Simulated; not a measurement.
```sh
dft run in.yaml --threads 2 --pin off --events-out ev --progress --plain --max-ram 4352MiB
```

```yaml
crystal:
  periodic: [false, false, false]
  atoms:
    - {symbol: C, position_ang: [-0.345105, -1.398347, 0.189331]}
    - {symbol: Si, position_ang: [0.075058, 0.215297, 0.685941]}
    - {symbol: B, position_ang: [0.347575, 1.480178, -0.769728]}
    - {symbol: Cl, position_ang: [-0.650453, -2.740426, 1.193434]}
    - {symbol: H, position_ang: [0.208909, 1.065480, -1.881473]}
    - {symbol: H, position_ang: [0.640325, 2.623984, -0.599575]}
    - {symbol: H, position_ang: [0.180148, 0.453281, 2.143651]}
    - {symbol: H, position_ang: [-0.438121, -1.638438, -0.865750]}
basis:
  gaussian: {orbitals: def2-TZVPP}
correlation: {method: ccsd_t}
```

Work out the structure from the coordinates.

It has 8 atoms: 1 carbon, 4 hydrogen, 1 boron, 1 chlorine and 1 silicon (CH4BClSi). The point group is Cs. All atoms lie on one plane. Coordination: 1 C trigonal planar; 1 Si trigonal planar; 1 B trigonal planar.

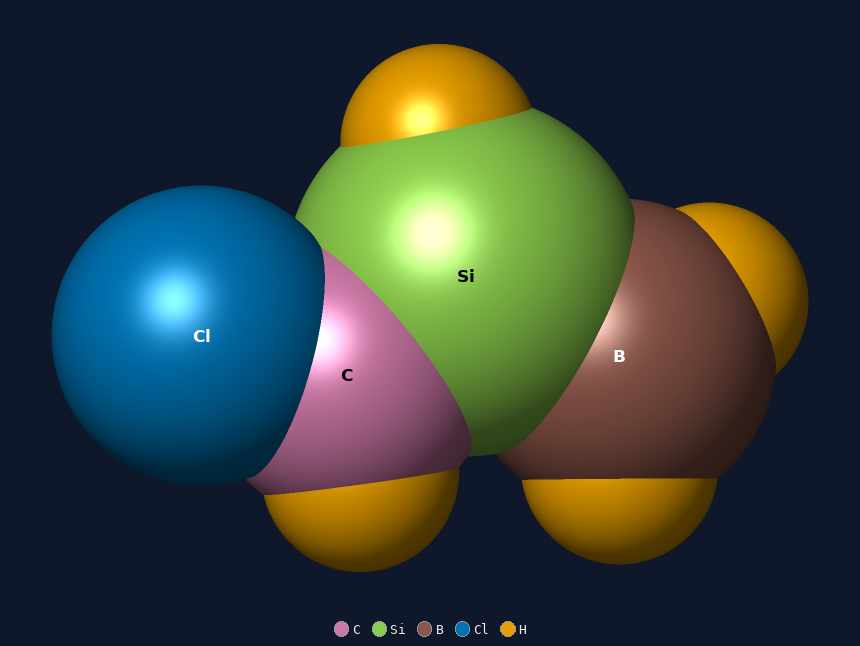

Run time: a run of the CCSD(T)/def2-TZVPP calculation behind this (8 atoms in its input) took 69 s on 2 threads of Arm Neoverse V2. The host was shared, so the time is rough. The program was a development build.
